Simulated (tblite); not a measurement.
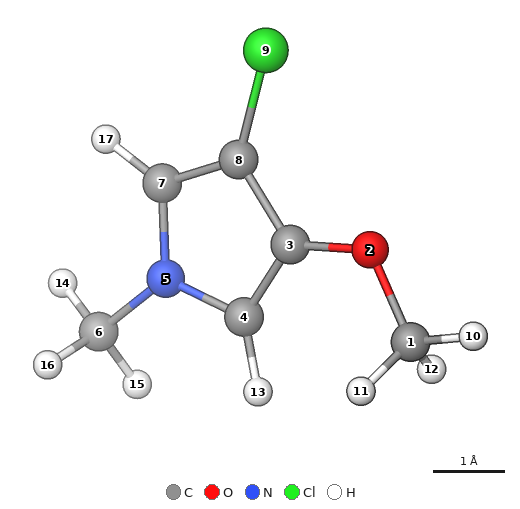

C6H8ClNO, before the relaxation. The picture is a ball-and-stick view, seen from a free direction.

These are results of GFN2-xTB geometry optimisation, gas phase in tblite, not measurements.

```xyz
17

C     2.7368   -0.7115   -0.4030
O     2.2333    0.3487    0.4061
C     0.8974    0.4232    0.5037
C    -0.0528   -0.3746   -0.1143
N    -1.2938    0.0733    0.2714
C    -2.5522   -0.5034   -0.1639
C    -1.1607    1.1591    1.0899
C     0.1912    1.4020    1.2616
Cl    0.8863    2.6276    2.1960
H     3.8174   -0.6657   -0.3814
H     2.4258   -1.6889   -0.0128
H     2.4019   -0.5896   -1.4401
H     0.0411   -1.2347   -0.7518
H    -3.3363    0.2417   -0.0642
H    -2.4624   -0.7991   -1.2051
H    -2.7577   -1.3658    0.4866
H    -2.0223    1.6698    1.5048
```

What does the optimiser find from here?

Answer. The largest move after the best rigid fit is that of H10, 0.073 Å. By element the largest moves are H 0.073 Å, N 0.035 Å, C 0.034 Å, Cl 0.030 Å, O 0.026 Å. Some distances before and after: C8–Cl9 1.691 → 1.713 Å, C1–O2 1.426 → 1.405 Å, O2–C3 1.342 → 1.360 Å, N5–C6 1.451 → 1.435 Å. Bond angles that change, for instance: N5–C6–H16 107.2° → 111.0°, H15–C6–H16 111.7° → 108.6°, O2–C1–H10 108.1° → 106.0°. The energy falls by 1.66 kcal/mol in 30 geometry steps. Cost: 0.29 s on 1 thread of Intel(R) Xeon(R) Processor @ 2.70GHz (shared host).

Final geometry:

```xyz
17

C     2.7557   -0.7002   -0.3906
O     2.2418    0.3273    0.4178
C     0.8859    0.4009    0.4845
C    -0.0757   -0.3775   -0.1159
N    -1.3065    0.0922    0.2450
C    -2.5559   -0.4960   -0.1446
C    -1.1526    1.1509    1.0751
C     0.1922    1.3740    1.2427
Cl    0.9085    2.6092    2.1890
H     3.8392   -0.6101   -0.3391
H     2.4519   -1.6863   -0.0224
H     2.4279   -0.5905   -1.4302
H     0.0186   -1.2190   -0.7715
H    -3.3532    0.2370   -0.0358
H    -2.5078   -0.8153   -1.1858
H    -2.7913   -1.3656    0.4762
H    -1.9856    1.6811    1.4892
```

The end point in the same view:

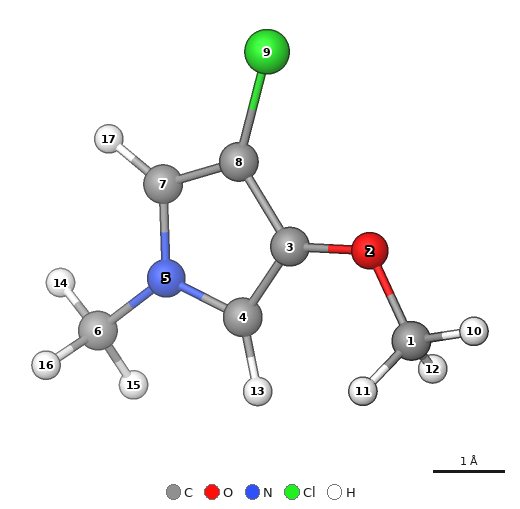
